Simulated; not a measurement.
# Work function of Ca(110) under C

PBE in the unnamed code; the work function is that of the covered face.

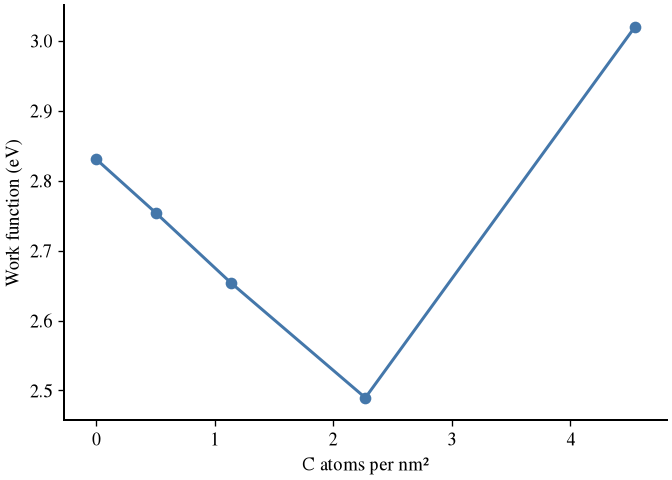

The clean face has 2.83 eV. With C the work function falls to 2.49 eV at 2.3 per nm², and then rises again to 3.02 eV. Whether layers this dense form on the real surface isn't tested.

Values given without a source come from calculations.

Measured cost of this study's runs, whether or not they are used above (unnamed code, PBE, cutoff 420 eV), all on 4 threads of Arm Neoverse V2, shared host:

| run | formula | atoms | k-mesh | wall time |
| --- | --- | --- | --- | --- |
| relaxation of atoms | Ca | 5 | 6×8×1 | 26 s |
| relaxation of atoms | Ca45C | 46 | 2×3×1 | 35 min |
| relaxation of atoms and DOS | Ca20C | 21 | 3×4×1 | 7.3 min |
| relaxation of atoms and DOS | Ca10C | 22 | 3×4×1 | 8 min |
| relaxation of atoms | Ca5C | 6 | 6×8×1 | 60 s |
